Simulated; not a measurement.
# Structure: 1T-VSe₂ bilayer

1T-VSe₂ bilayer; a = 3.284 Å in the plane. This is the relaxed structure, by PBE with D3(BJ) dispersion.

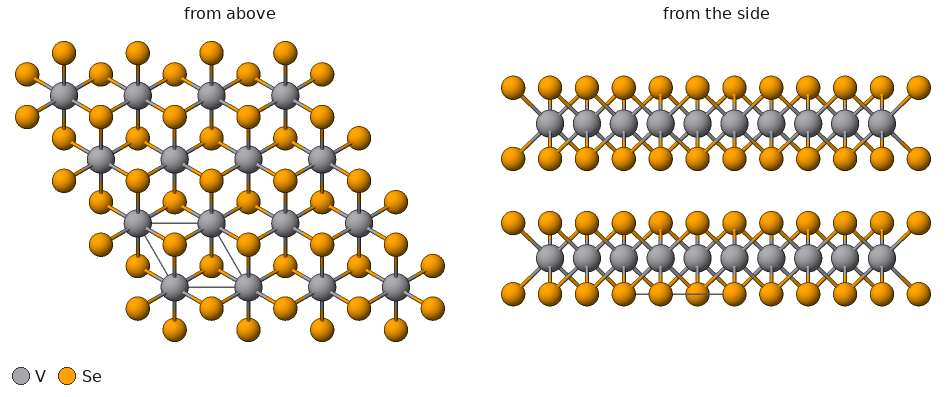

Two layers lie on one another. The gap between them, from the highest nuclei of one to the lowest of the next, measures 2.86 Å, and no bonds cross it. The closest atoms on its two sides are 3.43 Å apart. Around each V lie six Se, at the corners of a distorted octahedron, 2.46–2.48 Å away. Seen from above, the upper and lower neighbours of V show at different places, turned by about 60°, which tells the octahedron from a prism.

Cost of the run (cell relaxation, PBE-D3(BJ), spin-polarised, VSe2, 6 atoms, k-mesh 12×12×1, cutoff 420 eV): 2.7 min of wall time on 4 threads of Intel Xeon Platinum 8488C (Sapphire Rapids), shared host.
